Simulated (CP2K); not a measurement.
# CF (SMILES [C]F): UB3LYP/6-31G(d) (spherical functions)

Aim: the vertical doublet–quartet gap of CF at UB3LYP/6-31G* (spherical functions), from 2 runs. 

The calculation is run with CP2K 2026.2.

6 further runs of the same task are left out: 3 that didn't finish, 3 set aside as unsound or not needed.

### 1 The system as given

The species is CF (2 atoms), meant as a doublet with charge 0. SMILES: `[C]F`. The shape is that of a PBE0-D4/def2-TZVP optimisation.

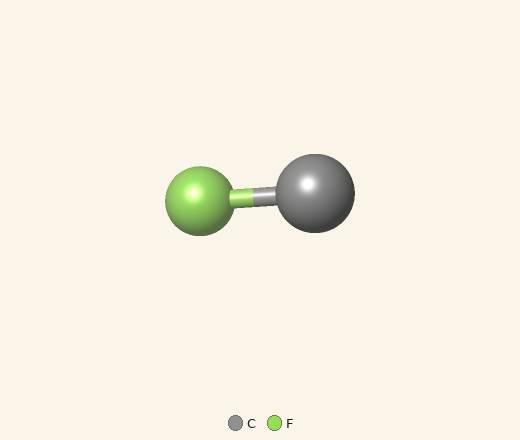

Viewed from a chosen angle; carbon grey, fluorine green.

### 2 The energy at UB3LYP/6-31G(d) (spherical functions)

Contents of calc.inp:

```
&GLOBAL
   PROJECT calc
   RUN_TYPE ENERGY
   PRINT_LEVEL MEDIUM
&END GLOBAL

&FORCE_EVAL
   METHOD QUICKSTEP
   &DFT
      BASIS_SET_FILE_NAME ./6_31gs.basis
      POTENTIAL_FILE_NAME POTENTIAL
      MULTIPLICITY 2
      UKS T
      ! Quickstep
      &QS
         METHOD GAPW
         EPS_DEFAULT 1.0E-10
      &END QS
      &MGRID
         CUTOFF 280
         REL_CUTOFF 50
         NGRIDS 4
      &END MGRID
      &POISSON
         PERIODIC NONE
         POISSON_SOLVER MULTIPOLE
      &END POISSON
      &SCF
         SCF_GUESS ATOMIC
         EPS_SCF 1.0E-06
         MAX_SCF 30
         &OT
            MINIMIZER DIIS
            PRECONDITIONER FULL_ALL
         &END OT
         &OUTER_SCF
            EPS_SCF 1.0E-06
            MAX_SCF 5
         &END OUTER_SCF
      &END SCF
      ! exchange and correlation
      &XC
         &XC_FUNCTIONAL
            &HYB_GGA_XC_B3LYP
            &END HYB_GGA_XC_B3LYP
         &END XC_FUNCTIONAL
         ! exact exchange
         &HF
            FRACTION 0.2
            &SCREENING
               EPS_SCHWARZ 1.0E-10
            &END SCREENING
            &MEMORY
               MAX_MEMORY 1050
            &END MEMORY
         &END HF
      &END XC
      &PRINT
         &MOMENTS
            PERIODIC F
            REFERENCE COM
            MAX_MOMENT 1
         &END MOMENTS
         &MO_CUBES
            NLUMO 5
            NHOMO -1
            WRITE_CUBE F
         &END MO_CUBES
         &LOWDIN ON
         &END LOWDIN
         &HIRSHFELD OFF
         &END HIRSHFELD
         &MO_MOLDEN ON
            NDIGITS 8
            NLUMO 5
         &END MO_MOLDEN
      &END PRINT
   &END DFT
   ! atoms, cell and kinds
   &SUBSYS
      ! vacuum box
      &CELL
         ABC 7 7 8.3
         PERIODIC NONE
      &END CELL
      &COORD
         C      0.000000     0.000000     0.003080
         F      0.000000     0.000000     1.271320
      &END COORD
      &TOPOLOGY
         &CENTER_COORDINATES
         &END CENTER_COORDINATES
      &END TOPOLOGY
      &KIND C
         BASIS_SET 6-31Gs
         POTENTIAL ALL
         LEBEDEV_GRID 194
         RADIAL_GRID 100
      &END KIND
      &KIND F
         BASIS_SET 6-31Gs
         POTENTIAL ALL
         LEBEDEV_GRID 194
         RADIAL_GRID 100
      &END KIND
   &END SUBSYS
&END FORCE_EVAL
```

Launch:

```
OMP_NUM_THREADS=1 cp2k.psmp calc.inp > calc.out
```

Standard output:

```text
CP2K| version string:                                       CP2K version 2026.2
[...]
 GLOBAL| Method name                                                        CP2K
[...]
 GLOBAL| Run type                                                         ENERGY
[...]
 DFT| Spin unrestricted (spin-polarized) Kohn-Sham calculation               UKS
 DFT| Multiplicity                                                             2
[...]
 DFT| Charge                                                                   0
[...]
 FUNCTIONAL| HYB_GGA_XC_B3LYP:
[...]
 QS| Method:                                                                GAPW
[...]
 QS| Density cutoff [a.u.]:                                                140.0
[...]
 QS| Relative density cutoff [a.u.]:                                        25.0
[...]
                             - Atoms:                                          2
[...]
                             - Spherical basis functions:                     28
[...]
 Number of electrons:                                                          8
[...]
     1 OT DIIS     0.15E+00    1.1     0.32827604      -128.8715039790 -1.29E+02
[...]
    14 OT DIIS     0.15E+00    0.7     0.00000064      -137.7740279184 -1.36E-10
  *** SCF run converged in    14 steps ***
[...]
  Overlap energy of the core charge distribution:               0.00000013074683
  Self energy of the core charge distribution:               -133.67613630384938
  Core Hamiltonian energy:                                    -12.29203903434840
  Hartree energy:                                              20.58504020026646
  Exchange-correlation energy:                                 -4.31607807358972
  Hartree-Fock Exchange energy:                                -3.02935999136394
[...]
                     Mulliken Population Analysis
 #  Atom  Element  Kind  Atomic population (alpha,beta) Net charge  Spin moment
       1     C        1         3.402953     2.472594     0.124453     0.930360
       2     F        2         4.597047     4.527406    -0.124453     0.069640
 # Total charge and spin        8.000000     7.000000    -0.000000     1.000000
[...]
  Dipole moment [Debye]
    X=  0.1108700E-04 Y=  0.2739302E-05 Z=  0.8285256E+00  Total=      0.8285256
[...]
 HOMO - LUMO gap [eV] :    7.932514
 ENERGY| Total FORCE_EVAL ( QS ) energy [hartree]           -137.774027918372894
[...]
```

It took 36 s on 1 thread of Arm Neoverse V2, shared host; peak memory 0.38 GiB.

### 3 The quartet, same level

Contents of molecule.xyz:

```xyz
2

C      0.000000     0.000000     0.003080
F      0.000000     0.000000     1.271320
```

Contents of run.inp:

```
&GLOBAL
  PROJECT run
  RUN_TYPE ENERGY
  PRINT_LEVEL MEDIUM
&END

&FORCE_EVAL
  METHOD QUICKSTEP
  &DFT
    BASIS_SET_FILE_NAME ./6_31gs.basis
    POTENTIAL_FILE_NAME POTENTIAL
    MULTIPLICITY 4
    UKS T
    ! Quickstep
    &QS
      METHOD GAPW
      EPS_DEFAULT 1.0E-10
    &END
    ! plane-wave cutoff in Ry
    &MGRID
      CUTOFF 280
      REL_CUTOFF 50
      NGRIDS 4
    &END
    &POISSON
      PERIODIC NONE
      POISSON_SOLVER MULTIPOLE
    &END
    ! self-consistent field
    &SCF
      SCF_GUESS ATOMIC
      EPS_SCF 1.0E-06
      MAX_SCF 50
      &OT
        MINIMIZER CG
        PRECONDITIONER FULL_ALL
      &END
      &OUTER_SCF
        EPS_SCF 1.0E-06
        MAX_SCF 8
      &END
    &END
    ! exchange and correlation
    &XC
      &XC_FUNCTIONAL
        &HYB_GGA_XC_B3LYP
        &END
      &END
      ! exact exchange
      &HF
        FRACTION 0.2
        &SCREENING
          EPS_SCHWARZ 1.0E-10
        &END
        &MEMORY
          MAX_MEMORY 1050
        &END
      &END
    &END
    ! extra output
    &PRINT
      &MOMENTS
        PERIODIC F
        REFERENCE COM
        MAX_MOMENT 1
      &END
      &MO_CUBES
        NLUMO 5
        NHOMO -1
        WRITE_CUBE F
      &END
      &LOWDIN ON
      &END
      &HIRSHFELD OFF
      &END
    &END
  &END
  ! atoms, cell and kinds
  &SUBSYS
    ! box in angstrom
    &CELL
      ABC 7 7 8.3
      PERIODIC NONE
    &END
    &TOPOLOGY
      COORD_FILE_NAME molecule.xyz
      COORD_FILE_FORMAT XYZ
      &CENTER_COORDINATES
      &END
    &END
    &KIND C
      BASIS_SET 6-31Gs
      POTENTIAL ALL
      LEBEDEV_GRID 194
      RADIAL_GRID 100
    &END
    &KIND F
      BASIS_SET 6-31Gs
      POTENTIAL ALL
      LEBEDEV_GRID 194
      RADIAL_GRID 100
    &END
  &END
&END
```

Launch:

```
OMP_NUM_THREADS=1 cp2k.psmp -i run.inp -o run.out
```

Standard output:

```text
CP2K| version string:                                       CP2K version 2026.2
[...]
 GLOBAL| Method name                                                        CP2K
[...]
 GLOBAL| Run type                                                         ENERGY
[...]
 DFT| Spin unrestricted (spin-polarized) Kohn-Sham calculation               UKS
 DFT| Multiplicity                                                             4
[...]
 DFT| Charge                                                                   0
[...]
 FUNCTIONAL| HYB_GGA_XC_B3LYP:
[...]
 QS| Method:                                                                GAPW
[...]
 QS| Density cutoff [a.u.]:                                                140.0
[...]
 QS| Relative density cutoff [a.u.]:                                        25.0
[...]
                             - Atoms:                                          2
[...]
                             - Spherical basis functions:                     28
[...]
 Number of electrons:                                                          9
[...]
     1 OT CG       0.15E+00    1.2     0.27001837      -131.4071021069 -1.31E+02
[...]
     5 OT CG       0.39E+00    0.7     0.00000067      -137.6347925963 -7.22E-10
  *** SCF run converged in     5 steps ***
[...]
  Overlap energy of the core charge distribution:               0.00000013074683
  Self energy of the core charge distribution:               -133.67613630384938
  Core Hamiltonian energy:                                    -11.92775429162285
  Hartree energy:                                              20.39961417164794
  Exchange-correlation energy:                                 -4.37053267545328
  Hartree-Fock Exchange energy:                                -3.05670663091960
[...]
                     Mulliken Population Analysis
 #  Atom  Element  Kind  Atomic population (alpha,beta) Net charge  Spin moment
       1     C        1         4.300350     1.538786     0.160864     2.761564
       2     F        2         4.699650     4.461214    -0.160864     0.238436
 # Total charge and spin        9.000000     6.000000     0.000000     3.000000
[...]
  Dipole moment [Debye]
    X=  0.2376471E-05 Y=  0.1173121E-06 Z= -0.4901735E+00  Total=      0.4901735
[...]
 HOMO - LUMO gap [eV] :    6.993940
 ENERGY| Total FORCE_EVAL ( QS ) energy [hartree]           -137.634792596281784
[...]
```

Wall time 67 s (1 thread of Arm Neoverse V2, shared host); peak memory 0.38 GiB.

### 4 What came out

Level: UB3LYP/6-31G* (spherical functions).

| quantity | value |
| --- | --- |
| doublet: total energy | -137.77403 Eh |
| doublet: dipole moment | 0.83 D |
| doublet: HOMO energy (highest over α and β) | -5.38 eV |
| doublet: LUMO energy (lowest over α and β) | -2.43 eV |
| doublet: ⟨S²⟩ | 0.753 |
| quartet: total energy | -137.63479 Eh |
| quartet: dipole moment | 0.49 D |
| quartet: HOMO energy (highest over α and β) | -5.86 eV |
| quartet: LUMO energy (lowest over α and β) | -5.77 eV |
| quartet: ⟨S²⟩ | 3.752 |
| vertical energy of the quartet above the doublet | 3.789 eV |

At this shape the quartet lies 3.79 eV (87 kcal/mol) above the doublet.
